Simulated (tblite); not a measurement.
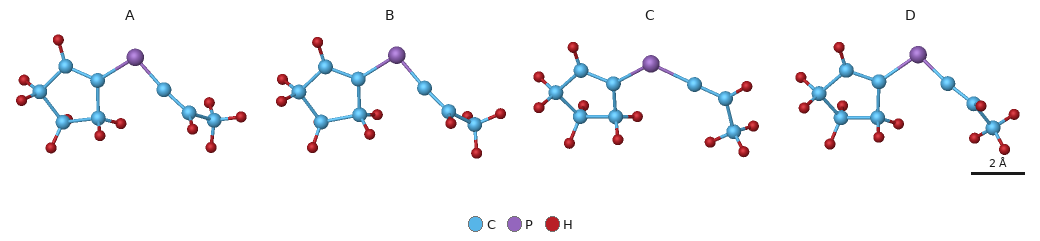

4 geometries from one relaxation of C₈H₁₁P, in shuffled order. Style: ball-and-stick. Shown from a free direction.

Method: GFN2-xTB geometry optimisation, gas phase in tblite. 

Question: Order the frames from highest to lowest energy.

Answer: C, D, B, A. They are steps 0, 29, 91, 179, at +2.308 eV, +0.233 eV, +0.034 eV relative to the last. An H atom moves most after the best rigid fit: 2.12 Å. By element the largest moves are H 2.12 Å, C 0.83 Å, P 0.36 Å. Near-neighbour distances that change, for instance: C–P 1.835 → 1.642 Å, C–H 1.074 → 1.086 Å, C–C 1.495 → 1.506 Å, C–P 1.824 → 1.814 Å. Bond angles that change, for instance: C–P–C 120.3° → 99.5°, C–C–P 178.7° → 173.9°, C–C–H 118.2° → 120.3°. The energy falls by 2.308 eV in 179 geometry steps. The run took 1.5 s on 1 thread of Arm Neoverse V1 (shared host).
